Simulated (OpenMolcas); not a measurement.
# CCSD(T)/6-31G(d,p) (spherical functions) run of C2H2Cl2 (cis-1,2-Dichloroethene)

Aim: the energy change on altering one bond length of C2H2Cl2 (cis-1,2-Dichloroethene) at CCSD(T)/6-31G** (spherical functions), from 2 runs. 

The calculation is run with OpenMolcas 26.06.

1 further run of the same task is left out (it didn't finish).

### Step 1. The structure to begin with

C2H2Cl2: 6 atoms, total charge 0, spin state singlet. SMILES: `Cl/C=C\Cl`. Geometry: relaxed at PBE0-D4/def2-TZVP.

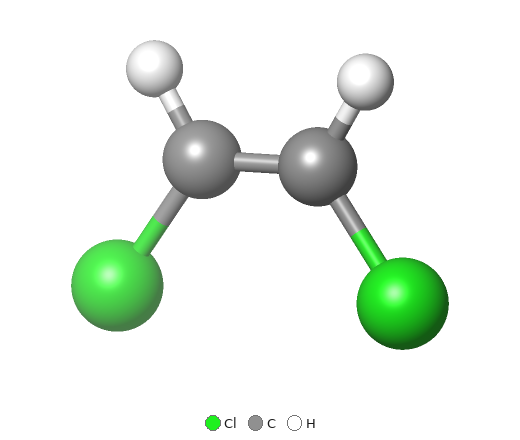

The structure, seen from a chosen angle (chlorine green, carbon grey, hydrogen white).

### Step 2. A single-point energy at CCSD(T)/6-31G(d,p) (spherical functions)

The input, job.inp:

```
&GATEWAY
 BasLib
 $CurrDir
 Coord
 6
 angstrom
 Cl       0.715370      -1.874620      -0.448160
 C        0.641760      -0.223420      -0.028920
 C       -0.475600       0.475660       0.100770
 Cl      -2.046720      -0.146510      -0.127570
 H        1.602850       0.246110       0.133560
 H       -0.437660       1.522780       0.370320
 Basis
 6-31Gss
 Group
 NoSym

&SEWARD

&SCF
 PrOrbitals
 0

&RASSCF
 FileOrb
 $Project.ScfOrb
 Spin
 1
 Nactel
 0 0 0
 Inactive
 24
 Ras2
 0
 OutOrbitals
 Canonical
 OrbListing
 Nothing

&MOTRA
 JobIph
 Frozen
 12

&CCSDT
 CCT
 Triples
 2
 Iterations
 50
 Extrapolation
 5 4
```

The basis set 6-31G** is read from a file made from the Basis Set Exchange's data (not shown).

On the command line:

```
$ export MOLCAS_MEM=1860
$ pymolcas job.inp > job.log
```

What it wrote, shortened:

```text
--- Start Module: gateway ---
[...]
--- Stop Module: gateway /rc=_RC_ALL_IS_WELL_ ---
[...]
      Basis functions           74
[...]
       Convergence after  11 Iterations
[...]
::    Total SCF energy                               -995.8294539583
[...]
      Total spin, S                                     0.0000000000
[...]
      Number of active orbitals                  0
[...]
      Spin quantum number                      0.0
[...]
      Active orbitals                            0
[...]
      Number of CSFs                             1
[...]
      Number of root(s) required                 1
[...]
      Convergence after  4 iterations
[...]
      Natural orbitals and occupation numbers for root  1
      ************************************************************************************************************************
      *                                                    Final results                                                     *
      ************************************************************************************************************************
[...]
::    RASSCF root number  1 Total energy:   -995.82945396
[...]
      Total electronic charge=   48.000000
      Total            charge=   -0.000000
[...]
      Dipole Moment (debye):
      Origin of the operator (angstrom)=   -0.4522   -0.6864   -0.1955
                   X=  1.2301E+00               Y=  1.8675E+00               Z=  5.3196E-01           Total=  2.2986E+00
      Quadrupole Moment (debye*angstrom):
[...]
--- Start Module: motra ---
[...]
      *** WARNING: Default frozen orbitals is overwritten by user input.
      *** Default values:  12
[...]
--- Stop Module: motra /rc=_RC_ALL_IS_WELL_ ---
[...]
--- Start Module: ccsdt ---
[...]
      Convergence after                    14  Iterations
      Total energy (diff) :    -996.38992604       0.00000002
[...]
 METHOD                       : CCSD+T(CCSD)+<T3(1)WT1> = CCSD(T)
[...]
       CCSD     =      -996.3899260355471
[...]
--- Stop Module: ccsdt /rc=_RC_ALL_IS_WELL_ ---
[...]
```

Run time: 63 s. Hardware: 1 thread of Intel Xeon Platinum 8259CL at 2.50GHz (Skylake/Cascade Lake), shared host; peak memory 0.42 GiB.

### Step 3. The distorted shape, same level

The input, job.input:

```
&GATEWAY
BasLib=$CurrDir
Coord
6
angstrom
Cl       0.234808      -2.109393      -0.529403
C        0.161198      -0.458193      -0.110163
C       -0.956162       0.240887       0.019527
Cl      -2.527282      -0.381283      -0.208813
H        1.602850       0.246110       0.133560
H       -0.918222       1.288007       0.289077
Basis=6-31Gss
Group=NoSym
&SEWARD
&SCF
PrOrbitals=0
&RASSCF
FileOrb=$Project.ScfOrb
Spin=1
Nactel=0 0 0
Inactive=24
Ras2=0
OutOrbitals=Canonical
OrbListing=Nothing
&MOTRA
JobIph
Frozen=12
&CCSDT
CCT
Triples=2
Iterations=50
Extrapolation=5 4
```

The basis set 6-31G** is read from a file made from the Basis Set Exchange's data (not shown).

On the command line:

```
$ export MOLCAS_MEM=1860
$ pymolcas job.input > job.log
```

What it wrote, shortened:

```text
--- Start Module: gateway ---
[...]
--- Stop Module: gateway /rc=_RC_ALL_IS_WELL_ ---
[...]
      Basis functions           74
[...]
       Convergence after  11 Iterations
[...]
::    Total SCF energy                               -995.7363373453
[...]
      Total spin, S                                     0.0000000000
[...]
      Number of active orbitals                  0
[...]
      Spin quantum number                      0.0
[...]
      Active orbitals                            0
[...]
      Number of CSFs                             1
[...]
      Number of root(s) required                 1
[...]
      Convergence after  4 iterations
[...]
      Natural orbitals and occupation numbers for root  1
      ************************************************************************************************************************
      *                                                    Final results                                                     *
      ************************************************************************************************************************
[...]
::    RASSCF root number  1 Total energy:   -995.73633735
[...]
      Total electronic charge=   48.000000
      Total            charge=   -0.000000
[...]
      Dipole Moment (debye):
      Origin of the operator (angstrom)=   -0.9277   -0.9188   -0.2759
                   X=  1.0351E+00               Y=  1.6187E+00               Z=  4.5974E-01           Total=  1.9756E+00
      Quadrupole Moment (debye*angstrom):
[...]
--- Start Module: motra ---
[...]
      *** WARNING: Default frozen orbitals is overwritten by user input.
      *** Default values:  12
[...]
--- Stop Module: motra /rc=_RC_ALL_IS_WELL_ ---
[...]
--- Start Module: ccsdt ---
[...]
      Convergence after                    16  Iterations
      Total energy (diff) :    -996.30887797       0.00000006
[...]
 METHOD                       : CCSD+T(CCSD)+<T3(1)WT1> = CCSD(T)
[...]
       CCSD     =      -996.3088779721586
[...]
--- Stop Module: ccsdt /rc=_RC_ALL_IS_WELL_ ---
[...]
```

It took 50 s on 1 thread of Intel Xeon Platinum 8259CL at 2.50GHz (Skylake/Cascade Lake), shared host; peak memory 0.43 GiB.

### Step 4. What came out

Level: CCSD(T)/6-31G** (spherical functions), 12 core orbitals frozen.

| quantity | value |
| --- | --- |
| first shape: total energy | -996.40869 Eh |
| first shape: dipole moment (mean-field density) | 2.30 D |
| first shape: HOMO energy (Hartree–Fock orbitals) | -9.94 eV |
| first shape: LUMO energy (Hartree–Fock orbitals) | 3.85 eV |
| first shape: HOMO–LUMO gap (Hartree–Fock orbitals) | 13.79 eV |
| first shape: correlation energy (12 core orbitals frozen) | -579.2 mEh |
| first shape: (T) correction | -18.76 mEh |
| distorted shape: total energy | -996.32983 Eh |
| distorted shape: dipole moment (mean-field density) | 1.98 D |
| distorted shape: HOMO energy (Hartree–Fock orbitals) | -10.02 eV |
| distorted shape: LUMO energy (Hartree–Fock orbitals) | 2.75 eV |
| distorted shape: HOMO–LUMO gap (Hartree–Fock orbitals) | 12.77 eV |
| distorted shape: correlation energy (12 core orbitals frozen) | -593.5 mEh |
| distorted shape: (T) correction | -20.95 mEh |
| energy change with the C2–H5 bond stretched from 1.082 to 1.623 Å | 2.146 eV |

**Reading.** With the C2–H5 bond stretched from 1.082 to 1.623 Å the energy rises by 2.15 eV (49 kcal/mol). The first shape isn't relaxed at this level, so the change isn't measured from a minimum. The triples (first shape) make up 3.2 % of the correlation energy. Mulliken charges (distorted shape) of the mean-field density run from -0.21 on C3 to +0.20 on H6. The triples (distorted shape) make up 3.5 % of the correlation energy.
